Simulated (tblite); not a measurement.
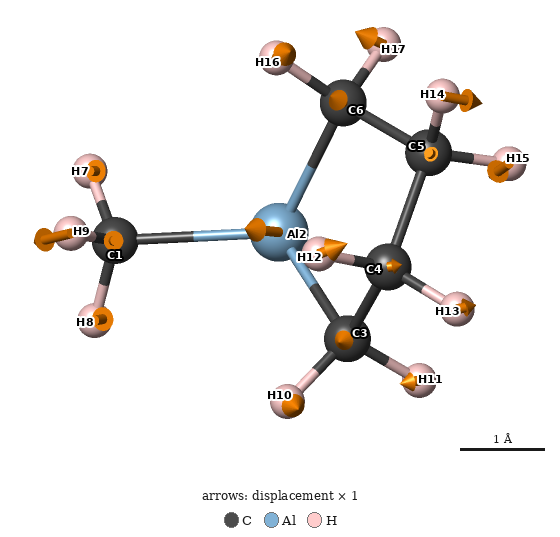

A relaxation of C$_{5}$H$_{11}$Al. The starting structure is drawn; orange arrows show the displacements, at their true length. The two geometries are superimposed by the best rigid fit.

A ball-and-stick model, seen at a tilt.

Computed with tblite 0.8.0, GFN2-xTB geometry optimisation, gas phase. 

Question: What happened in the run?

Answer: The atom that moves furthest after the best rigid fit is H9 (0.82 Å). Largest moves by element: H 0.82 Å, Al 0.69 Å, C 0.33 Å. Some distances before and after: Al2–C3 1.945 → 2.007 Å, Al2–C6 1.963 → 2.007 Å, C5–C6 1.521 → 1.542 Å, C3–H11 1.115 → 1.099 Å. Among the angles between lasting bonds that change: C1–Al2–C3 119.2° → 132.5°, C1–Al2–C6 120.3° → 131.8°, Al2–C6–H17 111.7° → 119.1°. After 88 geometry steps the energy has fallen by 15.0 kcal/mol.

Cost: the GFN2-xTB geometry optimisation behind this (17 atoms in its input) took 1.7 s of wall time on one thread of Intel Xeon at 2.5 GHz, with a peak memory of 0.18 GiB. The host was shared with other jobs, which can slow a run.
